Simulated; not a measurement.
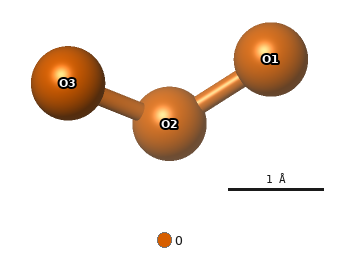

Figure 1. The structure of the first run (ball-and-stick view, seen at a tilt; atoms are numbered from 1 in the order of the input).

## O3: one change and its effect

System: O3, multiplicity 3.
Method of the first run: UKS PBE-D4/def2-TZVP.

The geometry: PBE-D4/def2-TZVP start. Text and figures count atoms from 1; the logs count them from 0 in places.

## Input, the first run
```yaml
crystal:
  periodic: [false, false, false]
  atoms:
    - {symbol: O, position_ang: [0.945504, -0.490708, 0.327845]}
    - {symbol: O, position_ang: [-0.238012, -0.022259, 0.363949]}
    - {symbol: O, position_ang: [-0.707492, 0.512977, -0.691784]}
basis:
  gaussian: {orbitals: def2-TZVP}
magnetization: {spin_polarized: true, initial_magnetization: 2}
hamiltonian: {xc: pbe, dispersion: d4}
scf: {omitted_lower_state_checks: [starts]}
output: {orbitals: {seedname: orbitals}}
relax: {f_tol: 0.02, max_steps: 100}
```

Command:
```bash
dft run in.yaml --threads 2 --pin off --events-out ev --progress --plain --max-ram 4352MiB
```

Hardware: 2 threads of Intel Xeon, 54 GiB of memory available, shared host.

## Output, shortened to warnings, some set-up lines, iterations and results (the first run)
```
[...]
mean field evaluation 1: about -6127.7534 eV, gradient 2.8e1 eV
mean field evaluation 2: about -6117.6023 eV, gradient 6.3e1 eV
mean field evaluation 4: about -6129.9930 eV, gradient 3.1e0 eV
mean field evaluation 8: about -6130.0244 eV, gradient 2.1e-2 eV
mean field evaluation 16: about -6130.0210 eV, gradient 2.4e-5 eV
relax step   1: F+E_penalty+E_count = -6130.04300612 eV  Δ(F+E_penalty+E_count) = +0.000e0 eV  max|allowed force component| = 2.324e0 eV/Å  Δτ_max = 0.0000 Å  (31 SCF iters, …
relax step   2: F+E_penalty+E_count = -6130.27356707 eV  Δ(F+E_penalty+E_count) = -2.306e-1 eV  max|allowed force component| = 7.624e-1 eV/Å  Δτ_max = 0.0592 Å  (35 SCF …
mean field evaluation 32: about -6130.2884 eV, gradient 2.0e-5 eV
relax step   3: F+E_penalty+E_count = -6130.31017856 eV  Δ(F+E_penalty+E_count) = -3.661e-2 eV  max|allowed force component| = 1.306e-1 eV/Å  Δτ_max = 0.0310 Å  (32 SCF …
relax step   4: F+E_penalty+E_count = -6130.31145867 eV  Δ(F+E_penalty+E_count) = -1.280e-3 eV  max|allowed force component| = 6.386e-2 eV/Å  Δτ_max = 0.0102 Å  (34 SCF …
relax step   5: F+E_penalty+E_count = -6130.31158948 eV  Δ(F+E_penalty+E_count) = -1.308e-4 eV  max|allowed force component| = 1.235e-2 eV/Å  Δτ_max = 0.0030 Å  (34 SCF …
these checks for a lower state are left out or cut short: starts
453 factors; their error is unknown
mean field -6130.28978506 eV, -225.2839943414 hartree, gradient 6.6e-5 eV, S^2 2.005379; 0 other end points of the search recorded, 0 dependent functions left out
the calculation of the forces begins
reference -6130.28980299 eV, -225.2839950003 hartree; 13, 11 occupied and 80, 82 virtual orbitals, 453 factors
Total energy: -6130.31160741 eV, -225.2847962978 hartree
Atom 0 at     0.997700    -0.534266     0.396377 Å, force    -0.007575     0.001769     0.003996 eV/Å
Atom 1 at    -0.204148    -0.019092     0.312167 Å, force     0.008079     0.000756    -0.012353 eV/Å
Atom 2 at    -0.793553     0.553368    -0.708534 Å, force    -0.000503    -0.002525     0.008358 eV/Å
Dipole moment:    -0.023307    -0.002180     0.035639 e Å
Checks for a lower state left out: starts
```

The input of the second run differs as follows (lines with − go, lines with + come):
```diff
-magnetization: {spin_polarized: true, initial_magnetization: 2}
+magnetization: {spin_polarized: true, initial_magnetization: 4}
```

Predict how the results change.

With the same method and basis, the second run lies 61.0 kcal/mol higher. The HOMO goes from −6.54 to −7.56 eV. The LUMO goes from −6.90 to −7.38 eV. Where the LUMO lies below the HOMO, the two belong to different spins, or the levels aren't filled from the bottom. The dipole moment goes from 0.20 to 0.00 D. On the same kind of shared host the second run took about 1.6 times as long.

## Output, shortened to warnings, some set-up lines, iterations and results (the second run)
```
[...]
mean field evaluation 1: about -6121.5643 eV, gradient 1.9e1 eV
mean field evaluation 2: about -6121.2033 eV, gradient 2.1e1 eV
mean field evaluation 4: about -6122.6659 eV, gradient 3.5e0 eV
mean field evaluation 8: about -6122.7046 eV, gradient 1.5e-2 eV
mean field evaluation 16: about -6122.7046 eV, gradient 2.3e-5 eV
relax step   1: F+E_penalty+E_count = -6122.72662310 eV  Δ(F+E_penalty+E_count) = +0.000e0 eV  max|allowed force component| = 1.491e1 eV/Å  Δτ_max = 0.0000 Å  (49 SCF iters, …
mean field evaluation 32: about -6126.4026 eV, gradient 2.0e-5 eV
relax step   2: F+E_penalty+E_count = -6126.42403970 eV  Δ(F+E_penalty+E_count) = -3.697e0 eV  max|allowed force component| = 3.685e0 eV/Å  Δτ_max = 0.1951 Å  (45 SCF iters, …
relax step   3: F+E_penalty+E_count = -6127.31762456 eV  Δ(F+E_penalty+E_count) = -8.936e-1 eV  max|allowed force component| = 1.098e0 eV/Å  Δτ_max = 0.1952 Å  (56 SCF iters, …
mean field evaluation 64: about -6127.5838 eV, gradient 1.5e-4 eV
relax step   4: F+E_penalty+E_count = -6127.60382311 eV  Δ(F+E_penalty+E_count) = -2.862e-1 eV  max|allowed force component| = 5.784e-1 eV/Å  Δτ_max = 0.2000 Å  (52 SCF …
relax step   5: F+E_penalty+E_count = -6127.66790694 eV  Δ(F+E_penalty+E_count) = -6.408e-2 eV  max|allowed force component| = 1.516e-2 eV/Å  Δτ_max = 0.1158 Å  (95 SCF …
these checks for a lower state are left out or cut short: starts
453 factors; their error is unknown
mean field -6127.64779861 eV, -225.1869031301 hartree, gradient 4.7e-6 eV, S^2 6.014157; 0 other end points of the search recorded, 0 dependent functions left out
the calculation of the forces begins
reference -6127.64781873 eV, -225.1869038695 hartree; 14, 10 occupied and 79, 83 virtual orbitals, 453 factors
Total energy: -6127.66792706 eV, -225.1876428368 hartree
Atom 0 at     1.143729    -0.694102     0.704404 Å, force     0.010024    -0.007886     0.011694 eV/Å
Atom 1 at    -0.001019    -0.000092     0.001563 Å, force     0.005137     0.000480    -0.007855 eV/Å
Atom 2 at    -1.142710     0.694204    -0.705957 Å, force    -0.015160     0.007405    -0.003840 eV/Å
Dipole moment:     0.000107     0.000010    -0.000164 e Å
Checks for a lower state left out: starts
```

## The two runs side by side

| quantity | the first run | the second run |
| --- | --- | --- |
| outcome | converged | converged |
| total energy (hartree) | −225.284796 | −225.187643 |
| HOMO (eV) | −6.54 | −7.56 |
| LUMO (eV) | −6.90 | −7.38 |
| dipole moment (D) | 0.20 | 0.00 |
| ⟨S²⟩ | 2.005 | 6.014 |
| largest force (eV/Å) | 0.015 | 0.017 |
| basis functions | 93 | 93 |
| wall time (shared host) | 3.7 s | 6 s |
